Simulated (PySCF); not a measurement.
## SiNH₄F: frequency calculation

System: SiNH₄F.
Method: HF/cc-pVDZ, RHF (PySCF 2.14.0).

The geometry was optimised with HF/cc-pVDZ saddle symmetrised. Figures and captions count atoms from 1; the log counts them from 0 in places.

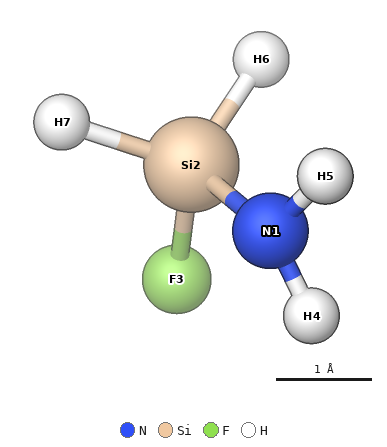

*The structure as given in the input (ball-and-stick view, seen at a tilt; atoms are numbered from 1 in the order of the input).*

Bond lengths as drawn: F–Si 1.63 Å, H–N 1.00 Å, H–Si 1.48 Å and N–Si 1.73 Å.

## The input (job.py)
```python
# N[SiH2]F
from pyscf import gto, symm
from pyscf.hessian import thermo

molecule = gto.M(
    atom='input.xyz',
    basis='cc-pvdz',
    verbose=3,
    max_memory=1860,
)

hf = molecule.RHF()
hf = hf.density_fit(auxbasis='cc-pvqz-jkfit')
hf.kernel()

energy = hf.e_tot
print('E(%s) = %.9f' % ('HF', energy))
hess = hf.Hessian().kernel()
modes = thermo.harmonic_analysis(molecule, hess)
thermo.dump_normal_mode(molecule, modes)
symm.geom.TOLERANCE = 1e-3  # for the symmetry number
th = thermo.thermo(hf, modes['freq_au'], 350, 101325)
thermo.dump_thermo(molecule, th)
```

## File input.xyz
```
7

N     -0.983774     0.732143    -0.860500
Si     0.386766     0.345579     0.113640
F      0.203644    -1.227228     0.519344
H     -1.742196     0.074658    -0.860560
H     -1.335216     1.670818    -0.881718
H      0.472102     1.126426     1.370695
H      1.660816     0.456348    -0.626103
```

Machine: 1 thread of Arm Neoverse V2, 24 GiB of memory available, shared host.

Launched with:
```bash
OMP_NUM_THREADS=1 python job.py
```

## Output
```
converged SCF energy = -445.231801331696
E(HF) = -445.231801332
Mode                                 0                   1                   2
Irrep
Freq [cm^-1]                     -228.9260            295.2169            399.4716
Reduced mass [au]                   1.0697              4.0380              1.2037
Force const [Dyne/A]               -0.0330              0.2073              0.1132
Char temp [K]                       0.0000            424.7514            574.7507
Normal mode                   x     y     z       x     y     z       x     y     z
       0   N                 0.00  0.05  0.01   -0.01  0.12 -0.06    0.02 -0.02 -0.10
       1  Si                 0.01 -0.01 -0.02   -0.06 -0.05 -0.02    0.01  0.01  0.01
       2   F                -0.01  0.00  0.03    0.11 -0.04  0.07   -0.02  0.00 -0.00
       3   H                 0.27 -0.26 -0.58   -0.16  0.29 -0.06   -0.03  0.02  0.59
       4   H                -0.36 -0.08  0.52    0.16  0.19  0.11   -0.16 -0.05  0.65
       5   H                -0.00  0.12 -0.10   -0.10 -0.04 -0.02   -0.09 -0.02  0.03
       6   H                 0.03 -0.16  0.00   -0.07 -0.01 -0.03    0.02  0.05  0.04
Mode                                 3                   4                   5
Irrep
Freq [cm^-1]                      739.9188            747.5054            833.5143
Reduced mass [au]                   1.3781              1.1070              1.6773
Force const [Dyne/A]                0.4445              0.3644              0.6866
Char temp [K]                    1064.5783           1075.4938           1199.2415
Normal mode                   x     y     z       x     y     z       x     y     z
       0   N                 0.01  0.00 -0.06    0.00 -0.04  0.06   -0.07  0.09 -0.03
       1  Si                -0.03  0.02  0.07   -0.01 -0.01 -0.01    0.04  0.03 -0.01
       2   F                 0.03 -0.03 -0.04    0.01  0.01 -0.03    0.01 -0.09  0.03
       3   H                 0.02 -0.01  0.08   -0.14  0.14  0.03    0.13 -0.17  0.24
       4   H                -0.06 -0.02 -0.07    0.25  0.06  0.12   -0.36 -0.03 -0.35
       5   H                 0.44  0.34 -0.17   -0.38  0.51 -0.30   -0.17 -0.01  0.03
       6   H                -0.16 -0.52 -0.25    0.24 -0.29  0.37    0.23 -0.22  0.29
Mode                                 6                   7                   8
Irrep
Freq [cm^-1]                      886.2888            906.1824           1054.6943
Reduced mass [au]                   2.2361              4.3657              1.3656
Force const [Dyne/A]                1.0349              2.1122              0.8950
Char temp [K]                    1275.1723           1303.7947           1517.4703
Normal mode                   x     y     z       x     y     z       x     y     z
       0   N                -0.09 -0.03 -0.05   -0.12  0.01 -0.07    0.00  0.06 -0.01
       1  Si                 0.07  0.05  0.03    0.06 -0.07  0.05    0.02 -0.08  0.03
       2   F                -0.03 -0.10  0.02    0.01  0.11 -0.03   -0.00  0.03 -0.01
       3   H                -0.26  0.18 -0.27   -0.20  0.09 -0.16    0.14 -0.11  0.15
       4   H                 0.14  0.07  0.13   -0.05  0.04 -0.01   -0.22 -0.03 -0.20
       5   H                 0.06  0.24 -0.10    0.04 -0.16  0.11   -0.20  0.43 -0.27
       6   H                -0.03  0.34 -0.09    0.11 -0.20  0.13   -0.18  0.44 -0.22
Mode                                 9                  10                  11
Irrep
Freq [cm^-1]                     1078.3224           1683.2087           2321.9236
Reduced mass [au]                   1.0665              1.1098              1.0472
Force const [Dyne/A]                0.7306              1.8525              3.3264
Char temp [K]                    1551.4659           2421.7626           3340.7311
Normal mode                   x     y     z       x     y     z       x     y     z
       0   N                -0.00  0.01 -0.01   -0.08  0.02 -0.02    0.00 -0.00  0.00
       1  Si                -0.04 -0.02 -0.01    0.00 -0.00  0.01   -0.01  0.02  0.03
       2   F                 0.00  0.01  0.00    0.00  0.00 -0.00   -0.00  0.00  0.00
       3   H                 0.03 -0.03  0.04    0.41 -0.52  0.10    0.00  0.00  0.00
       4   H                -0.03 -0.00  0.00    0.61  0.26  0.10    0.00  0.00  0.00
       5   H                 0.66  0.13 -0.13    0.00  0.01  0.01   -0.05 -0.49 -0.80
       6   H                 0.26  0.35  0.52   -0.01  0.00 -0.03    0.24  0.03 -0.13
Mode                                12                  13                  14
Irrep
Freq [cm^-1]                     2353.5041           3769.9635           3864.0855
Reduced mass [au]                   1.0340              1.0512              1.0951
Force const [Dyne/A]                3.3746              8.8023              9.6340
Char temp [K]                    3386.1685           5424.1381           5559.5587
Normal mode                   x     y     z       x     y     z       x     y     z
       0   N                -0.00 -0.00  0.00   -0.06  0.01 -0.00    0.02  0.08 -0.00
       1  Si                 0.03  0.01 -0.01    0.00 -0.00  0.00    0.00  0.00  0.00
       2   F                 0.00  0.00 -0.00    0.00 -0.00  0.00    0.00 -0.00  0.00
       3   H                 0.01 -0.01 -0.00    0.54  0.49  0.01   -0.49 -0.41 -0.01
       4   H                 0.01  0.00 -0.00    0.21 -0.61  0.02    0.25 -0.66  0.02
       5   H                -0.00 -0.15 -0.24    0.00 -0.00  0.00   -0.00 -0.00 -0.00
       6   H                -0.81 -0.06  0.48    0.00 -0.00 -0.00   -0.00  0.00 -0.00
temperature 350.0000 [K]
pressure 101325.00 [Pa]
Rotational constants [GHz] 20.36644 7.41223 5.82630
Symmetry number 1
Zero-point energy (ZPE) 0.04769 [Eh]   125211.932 [J/mol]
                           tot       elec      trans        rot        vib
Entropy [J/mol/K]       284.156      0.000    164.164     99.978     20.014
Cv [J/mol/K]             60.971      0.000     12.472     12.472     36.028
Cp [J/mol/K]             69.285      0.000     20.786     12.472     36.028
Internal energy [J/mol]                      4365.091   4365.091 129963.688
Internal energy [Eh]   -445.17898  -445.23180
Enthalpy [J/mol]                             7275.152   4365.091 129963.688
Enthalpy [Eh]          -445.17787
Gibbs free energy [J/mol]                  -50182.152 -30627.317 122958.770
Gibbs free energy [Eh] -445.21575
```

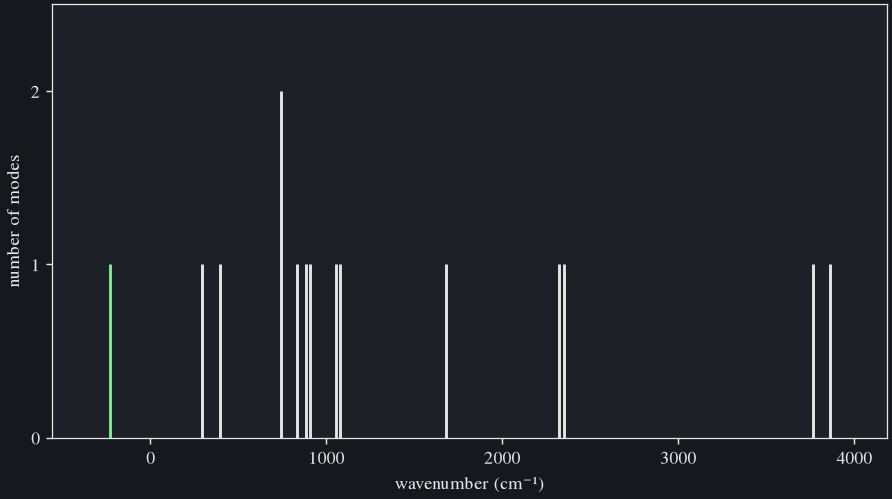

*Harmonic vibrational wavenumbers from the force constants; neighbouring modes closer than 19 cm⁻¹ are counted in one stick, and imaginary ones are drawn at negative wavenumbers.*

15 modes from 229i to 3864 cm⁻¹, 1 imaginary beyond 8i (229i cm⁻¹): a first-order saddle point, if the geometry is stationary.

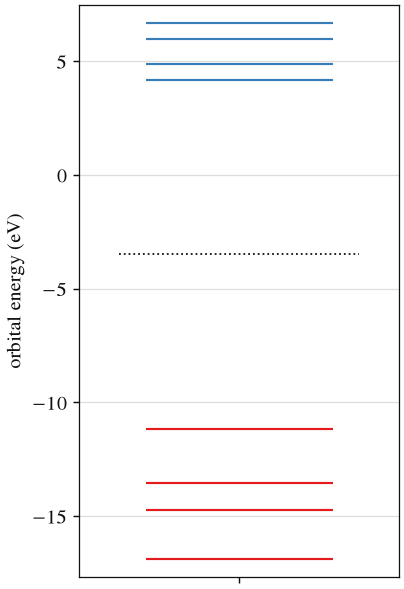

*Orbital energies near the frontier; the dotted line parts filled from empty levels, and levels within 0.02 eV of each other stand side by side.*

Highest filled −11.16 eV, lowest empty 4.18 eV, 15.34 eV apart.

## Summary

- outcome: converged
- total energy: −445.231801 hartree
- basis functions: 66
- HOMO: −11.16 eV
- LUMO: 4.18 eV
- zero-point energy: 0.047691 hartree
- dipole moment: 2.38 D
- wavenumbers, lowest and highest: 229i and 3864 cm⁻¹
- wall time: 22 s
- peak memory: 0.47 GiB
